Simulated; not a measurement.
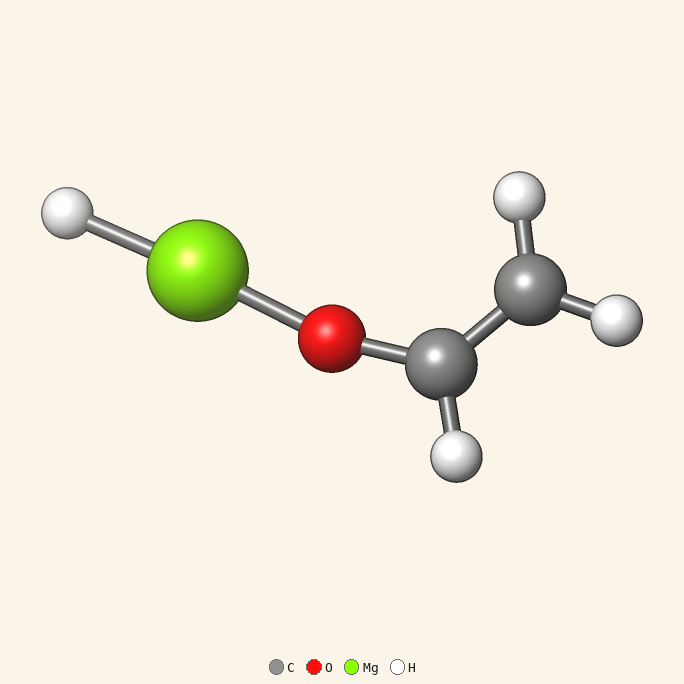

The computed structure is the end point of a PBE0-D4/def2-TZVP optimisation. No frequency run is at hand to confirm it as a minimum. Properties computed with RKS PBE0-D4/def2-TZVPP.

> Give the LUMO energy (Kohn–Sham orbital) at this level.

−0.82 eV.

> What is the dispersion correction?

−10.1 kJ/mol.

> Give the HOMO energy (Kohn–Sham orbital) at this level.

−6.05 eV.

Time and hardware: a run of the PBE0-D4/def2-TZVPP calculation behind this (8 atoms in its input) took 6 s on 2 threads of AMD EPYC 7571. The host was shared, and the program was a development build.
